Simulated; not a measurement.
# The potential across W(210)

A slab of W(210) between vacuum on both sides (r²SCAN, 12 × 6 k-points in the plane). The curve is the electrostatic potential energy of an electron, averaged over planes parallel to the surface; zero is the Fermi level.

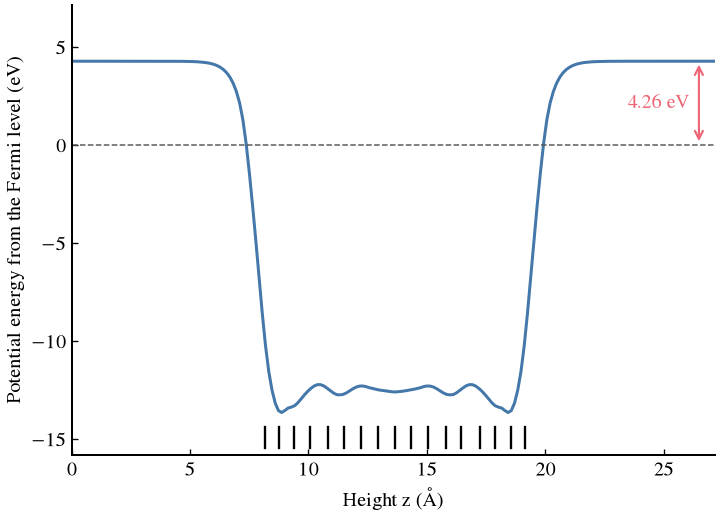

Away from the slab the potential is flat, and its height above the Fermi level is the work function: 4.26 eV on both faces. The ticks at the foot mark the 17 atomic layers, 11.0 Å from the first to the last. Near the atoms the curve depends on how their cores are smoothed; only its flat parts count here.

Unless a measurement is named, the values are calculated.

The run (relaxation of atoms, r2SCAN, W, 17 atoms, k-mesh 12×6×1, cutoff 500 eV) took 17 min on 4 threads of Arm Neoverse V2, shared host.
